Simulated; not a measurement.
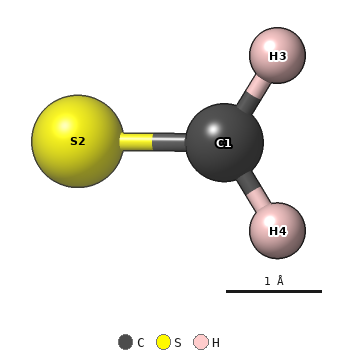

Figure 1. The structure (ball-and-stick view, seen at a tilt; atoms are numbered from 1 in the order of the input). Bond lengths as drawn: C–H 1.09 Å and C–S 1.60 Å.

# Single-point calculation, with input and output: CH₂S

The run: single-point calculation of CH₂S, multiplicity 3. Method and program: BHLYP/def2-TZVPP, UKS.

The geometry is that of the parent species in another charge or spin state. The geometry comes from this level: PBE0-D4/def2-TZVP.

### The input
```yaml
basis:
  gaussian:
    orbitals: def2-TZVPP
crystal:
  periodic: [false, false, false]
  atoms:
    - {symbol: C, position_ang: [-0.096100, -0.033540, -0.040190]}
    - {symbol: S, position_ang: [1.308390, 0.456540, 0.547110]}
    - {symbol: H, position_ang: [-0.972060, -0.177290, 0.593080]}
    - {symbol: H, position_ang: [-0.240220, -0.245710, -1.100000]}
output:
  orbitals: {seedname: orbitals}
magnetization:
  spin_polarized: true
  initial_magnetization: 2
hamiltonian:
  xc: {name: BHLYP}
accuracy: high
```

Run as:
```bash
dft run run.yaml --threads 1 --pin off --max-ram 3480MiB --events-out events.jsonl --progress --plain --runs-dir runs
```

### What the program printed
```
Functional definition: BHLYP
  name "BHLYP"
  parameter a = 0.5
  exchange = (1 - a)*b88_x + a*exact_x
  correlation = lyp_c
1605 factors; integrals over basis functions are off by at most 3.6e-9 eV
mean field evaluation 1: about -11898.6898 eV, gradient 2.7e1 eV
mean field evaluation 2: about -11898.0307 eV, gradient 2.9e1 eV
mean field evaluation 4: about -11902.2082 eV, gradient 1.0e0 eV
mean field evaluation 8: about -11902.2960 eV, gradient 1.3e-1 eV
mean field evaluation 16: about -11902.2964 eV, gradient 1.1e-4 eV
mean field evaluation 32: about -11901.4013 eV, gradient 5.3e0 eV
mean field -11902.29642137 eV, -437.4013258192 hartree, gradient 5.0e-8 eV, S^2 2.012724; 2 other end points of the search recorded, 0 dependent functions left out
reference -11902.29644218 eV, -437.4013265838 hartree; 13, 11 occupied and 88, 90 virtual orbitals, 1605 factors
Total energy: -11902.29644218 eV, -437.4013265838 hartree
```

### Results in brief

- outcome: converged
- total energy: −437.401327 hartree
- basis functions: 101
- ⟨S²⟩: 2.013
- SCF solution under orbital rotations: stable
- HOMO (either spin): −6.14 eV
- LUMO (either spin): −3.01 eV
- hardware: 1 thread of Arm Neoverse V1, 24 GiB of memory available, shared host
- wall time: 8.4 s
- peak memory: 0.29 GiB
